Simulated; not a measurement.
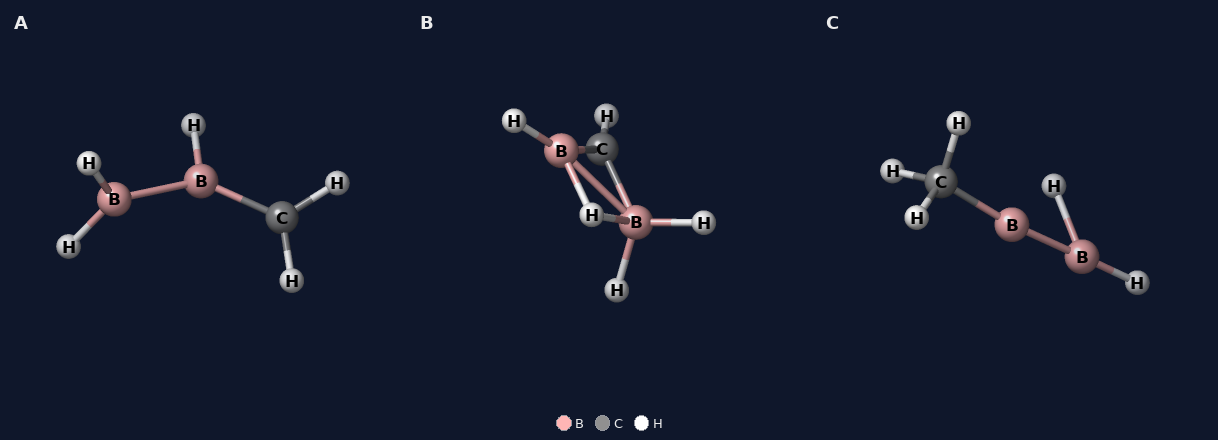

3 stationary structures of one formula. The species is neutral and a spin doublet. Geometries: PBE-D4/def2-SVP. Electronic energies: PBE-D4/def2-SVP, without zero-point energy. No frequency run is at hand to confirm each as a minimum. Each is one conformer, not always the lowest.

**Which structure is the most stable?**

C is lowest (Cs); B lies 19.6 kJ/mol above it (Cs), A lies 73.1 kJ/mol above it (C1).

Run times: 3 timed runs behind this (inputs of 8 atoms) needed 14 to 19 s of wall time each, on 2 threads of Intel Xeon Platinum 8488C. The hosts were shared, so the times are rough. The program was a development build.
